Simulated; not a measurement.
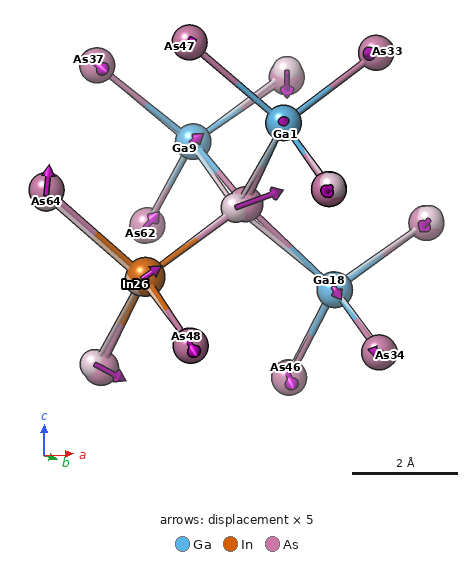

A relaxation of crystalline Ga20In12As32 (a generated structure). The starting structure is drawn faded, the final one solid; purple arrows show the displacements, magnified 5 times.

A ball-and-stick model of the atoms within 4.2 Å of the atom that moves most (axes of the cell of the calculation), seen from a free direction.

Level of theory: DFT, PBEsol, PAW, plane waves. Set-up: plane-wave cutoff 420 eV; k-point mesh 1 × 1 × 1; mesh shifted by (0.25, 0.25, 0.25); no spin polarisation; cell relaxed at fixed shape; force threshold 0.03 eV/Å; at most 80 steps.

Question: Which element moves most?

Answer: Arsenic: up to 0.22 Å, against 0.12 Å for indium.

Question: What happened in the run?

Answer: After 4 geometry steps the energy has fallen by 45.0 meV per atom. The largest force component goes from 1.8 to 0.016 eV/Å. Pressure: 0.79 GPa at the start and 0.00 GPa at the end. An As atom moves most relative to the cell: 0.22 Å along [2 2 1]. By element the largest moves are As 0.22 Å, In 0.12 Å, Ga 0.11 Å. Cell: a = b = c 11.645 → 11.639 Å (−0.1 %). Volume −0.2 %. Some distances before and after: As–In 2.506 → 2.635 Å, As–In 2.498 → 2.623 Å, As–In 2.510 → 2.614 Å, As–Ga 2.536 → 2.436 Å. Bond angles that change, for instance: Ga–As–In 111.6° → 104.6°, Ga–As–Ga 106.7° → 113.3°, As–Ga–As 111.7° → 106.1°. The space group stays P1 (No. 1). Cost: 17 s on 1 × NVIDIA H100 80GB HBM3 with 4 threads of AMD EPYC 7R13 Processor, peak memory 1.6 GiB.
